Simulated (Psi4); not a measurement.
# PBE0/6-31G(d) (spherical functions) run of C4H6 (1,3-butadiene)

What is the vertical ionisation energy of C4H6 (1,3-butadiene) at PBE0/6-31G* (spherical functions)? 

The results are computed with Psi4 1.11.

## Step 1: The structure to begin with

C4H6: 10 atoms, total charge 0, spin state singlet. As SMILES, `C=CC=C`. Geometry: relaxed at PBE0-D4/def2-TZVP. This is one conformer, not always the lowest.

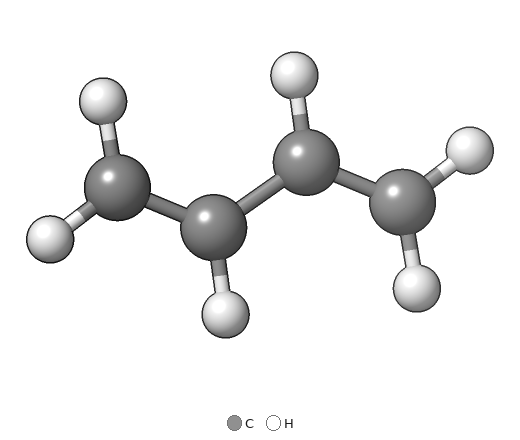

The structure, seen from a chosen angle (carbon grey, hydrogen white).

## Step 2: Energy and gradient at PBE0/6-31G(d) (spherical functions)

calc.py reads:

```python
import psi4

psi4.set_memory(1600000000)
psi4.set_num_threads(1)
psi4.core.set_output_file('output.dat', False)

m = psi4.geometry("""
0 1
C     -1.238700     0.817200    -1.071400
C     -0.552400     0.453400     0.010700
C      0.569100    -0.463500    -0.010200
C      1.255300    -0.827500     1.072000
H     -0.984700     0.433100    -2.054200
H     -2.072000     1.506400    -1.011400
H     -0.830800     0.855200     0.982800
H      0.847600    -0.865200    -0.982300
H      1.001000    -0.443600     2.054900
H      2.088600    -1.516600     1.012000
units angstrom
symmetry c1
no_reorient
no_com
""")

psi4.set_options(dict(puream=True, e_convergence=1e-09, d_convergence=1e-08, scf_type='pk', dft_radial_points=99, dft_spherical_points=590))

e_tot, wfn = psi4.gradient("pbe0/6-31G*", return_wfn=True)
print('gradient / Eh bohr^-1')
print(e_tot.np.round(6))
print(f'energy = {wfn.energy():.10f} Eh')
```

Launch:

```
$ python calc.py
```

output.dat:

```text
[...]
  Running in c1 symmetry.
[...]
  Nuclear repulsion =  104.141005028576885
[...]
  Multiplicity = 1
[...]
  Nalpha       = 15
  Nbeta        = 15
[...]
    Number of basis functions: 68
[...]
   @RKS iter   1:  -155.55474510002873   -4.23148e-01   9.24536e-03 DIIS/ADIIS
[...]
   @RKS iter  10:  -155.78637182433073   -1.69393e-11   6.06730e-09 DIIS
[...]
    Orbital Energies [Eh]
    ---------------------
    Doubly Occupied:
       1A    -10.232201     2A    -10.231894     3A    -10.222329
       4A    -10.222316     5A     -0.828581     6A     -0.753419
       7A     -0.620690     8A     -0.566560     9A     -0.478009
      10A     -0.474214    11A     -0.401464    12A     -0.395073
      13A     -0.353292    14A     -0.334699    15A     -0.239643
[...]
  @RKS Final Energy:  -155.78637182433073
   => Energetics <=
    Nuclear Repulsion Energy =            104.1410050285768847
    One-Electron Energy =                -414.2742080685237624
    Two-Electron Energy =                 172.3538939542283117
    DFT Exchange-Correlation Energy =     -18.0070627386121771
    Empirical Dispersion Energy =           0.0000000000000000
    VV10 Nonlocal Energy =                  0.0000000000000000
    Total Energy =                       -155.7863718243307289
[...]
 Multipole Moments:
 ------------------------------------------------------------------------------------
     Multipole            Electronic (a.u.)      Nuclear  (a.u.)        Total (a.u.)
 ------------------------------------------------------------------------------------
 L = 1.  Multiply by 2.5417464519 to convert [e a0] to [Debye]
 Dipole X            :         -0.4715107            0.4714867           -0.0000241
 Dipole Y            :          0.2892906           -0.2893171           -0.0000265
 Dipole Z            :         -0.0158979            0.0158737           -0.0000242
 Magnitude           :                                                    0.0000432
[...]
  -Total Gradient:
     Atom            X                  Y                   Z
    ------   -----------------  -----------------  -----------------
       1        0.002769372618    -0.001521209849     0.003983971706
       2       -0.001298099733     0.000318271582    -0.004123968594
       3        0.001248865462    -0.000286315953     0.004033999745
       4       -0.002661074628     0.001441257333    -0.003958410211
       5       -0.000006132050     0.000344883189     0.001940952882
       6        0.001577748077    -0.001204864180     0.000464076889
       7        0.000326517221    -0.000548863072    -0.001551938738
       8       -0.000331747369     0.000547992354     0.001559041625
       9       -0.000016725818    -0.000326120468    -0.001883888266
      10       -0.001608724576     0.001234967843    -0.000463836727
[...]
```

Standard output:

```text
gradient / Eh bohr^-1
[[ 2.769e-03 -1.521e-03  3.984e-03]
 [-1.298e-03  3.180e-04 -4.124e-03]
 [ 1.249e-03 -2.860e-04  4.034e-03]
 [-2.661e-03  1.441e-03 -3.958e-03]
 [-6.000e-06  3.450e-04  1.941e-03]
 [ 1.578e-03 -1.205e-03  4.640e-04]
 [ 3.270e-04 -5.490e-04 -1.552e-03]
 [-3.320e-04  5.480e-04  1.559e-03]
 [-1.700e-05 -3.260e-04 -1.884e-03]
 [-1.609e-03  1.235e-03 -4.640e-04]]
energy = -155.7863718243 Eh
```

Wall time 23 s (1 thread of Intel Xeon Platinum 8259CL at 2.50GHz (Skylake/Cascade Lake), shared host); peak memory 1.2 GiB.

## Step 3: The doublet cation at the same level

c4h6.in reads:

```
memory 1600 MB

molecule {
  1 2
  C
  C 1 1.332028
  C 2 1.44876 1 124.05423
  C 3 1.332112 2 124.05425 1 -179.98806
  H 1 1.085332 2 121.22431 3 0.0092
  H 1 1.083045 5 117.09299 2 -179.98705
  H 2 1.088085 1 119.54407 6 -0.00228
  H 3 1.088073 4 119.54292 2 -179.99821
  H 4 1.085422 3 121.22025 8 -179.99818
  H 4 1.082981 9 117.09665 3 179.99187
  units angstrom
  symmetry c1
  no_reorient
  no_com
}

set {
  basis                6-31G*
  reference            uks
  puream               true
  e_convergence        1e-09
  d_convergence        1e-08
  scf_type             pk
  dft_radial_points    99
  dft_spherical_points 590
  maxiter              200
}

energy_value, wavefunction = gradient("pbe0", return_wfn=True)
oeprop(wavefunction, "QUADRUPOLE", "MAYER_INDICES", "DIPOLE", title="PBE0")
print_variables()
```

Launch:

```
$ psi4 c4h6.in c4h6.out -n 1
```

c4h6.out:

```text
[...]
  Running in c1 symmetry.
[...]
  Nuclear repulsion =  104.141000231634081
[...]
  Multiplicity = 2
[...]
  Nalpha       = 15
  Nbeta        = 14
[...]
    Number of basis functions: 68
[...]
   @UKS iter   1:  -155.37179268857864   -2.40196e-01   5.96593e-03 DIIS/ADIIS
[...]
   @UKS iter  13:  -155.46718842844950   -1.73372e-12   2.37331e-09 DIIS
[...]
   @S^2 Observed:                7.737841939E-01
[...]
    Orbital Energies [Eh]
    ---------------------
    Alpha Occupied:
       1A    -10.497137     2A    -10.497114     3A    -10.494095
       4A    -10.493788     5A     -1.094124     6A     -1.025588
       7A     -0.871872     8A     -0.808758     9A     -0.728297
      10A     -0.723008    11A     -0.656023    12A     -0.635916
      13A     -0.601590    14A     -0.590261    15A     -0.518463
    Alpha Virtual:
      16A     -0.280849    17A     -0.158414    18A     -0.080039
      19A     -0.064720    20A     -0.059224    21A     -0.016862
      22A     -0.003345    23A      0.029498    24A      0.115481
      25A      0.137468    26A      0.183461    27A      0.253054
[...]
  @UKS Final Energy:  -155.46718842844950
   => Energetics <=
    Nuclear Repulsion Energy =            104.1410002316340808
    One-Electron Energy =                -406.6888266686730731
    Two-Electron Energy =                 164.8535042601247085
    DFT Exchange-Correlation Energy =     -17.7728662515351807
    Empirical Dispersion Energy =           0.0000000000000000
    VV10 Nonlocal Energy =                  0.0000000000000000
    Total Energy =                       -155.4671884284495036
[...]
  -Total Gradient:
     Atom            X                  Y                   Z
    ------   -----------------  -----------------  -----------------
       1        0.000013897833     0.006260249700     0.052949175831
       2       -0.000000511689     0.013600343493    -0.079117242012
       3       -0.000005856611    -0.013606371550     0.079019033567
       4       -0.000004752275    -0.006356398182    -0.052859618145
       5       -0.000007210408     0.001619907896     0.002375505280
       6       -0.000004433465    -0.002348324184     0.001387701069
       7       -0.000000142793    -0.001707550439    -0.000358715650
       8        0.000000022193     0.001715023832     0.000362459488
       9        0.000003316001    -0.001562731363    -0.002345837675
      10        0.000005670266     0.002385850692    -0.001412461446
[...]
 Multipole Moments:
 ------------------------------------------------------------------------------------
     Multipole            Electronic (a.u.)      Nuclear  (a.u.)        Total (a.u.)
 ------------------------------------------------------------------------------------
 L = 1.  Multiply by 2.5417464519 to convert [e a0] to [Debye]
 Dipole X            :          0.0001515           -0.0002114           -0.0000599
 Dipole Y            :         -0.0002120            0.0001453           -0.0000667
 Dipole Z            :          0.0001039            0.0000169            0.0001208
 Magnitude           :                                                    0.0001504
 L = 2.  Multiply by 1.3450342976 to convert [e a0^2] to [Debye ang]
 Quadrupole XX       :        -17.9577790            0.0000016          -17.9577774
 Quadrupole XY       :         -0.0017763            0.0015472           -0.0002292
[...]
```

Run time: 39 s. Hardware: 1 thread of Intel Xeon Platinum 8259CL at 2.50GHz (Skylake/Cascade Lake), shared host; peak memory 1.2 GiB.

## Step 4: Summary of results

Level: PBE0/6-31G* (spherical functions).

| quantity | value |
| --- | --- |
| singlet C4H6: total energy | -155.78637 Eh |
| singlet C4H6: dipole moment | 0.00 D |
| singlet C4H6: HOMO energy | -6.52 eV |
| singlet C4H6: LUMO energy | -0.41 eV |
| singlet C4H6: HOMO–LUMO gap | 6.11 eV |
| singlet C4H6: largest force on an atom | 0.261 eV/Å |
| doublet cation: total energy | -155.46719 Eh |
| doublet cation: HOMO energy (highest over α and β) | -14.11 eV |
| doublet cation: LUMO energy (lowest over α and β) | -10.83 eV |
| doublet cation: ⟨S²⟩ | 0.774 |
| doublet cation: largest force on an atom | 4.128 eV/Å |
| vertical ionisation energy (to the doublet cation) | 8.685 eV |

In words: The vertical ionisation energy comes to 8.69 eV (838 kJ/mol). The largest force (singlet C4H6) is 0.26 eV/Å: the shape isn't a stationary point for this species at this level. −ε(HOMO) before ionisation, 6.52 eV, is 2.16 eV below this ionisation energy.
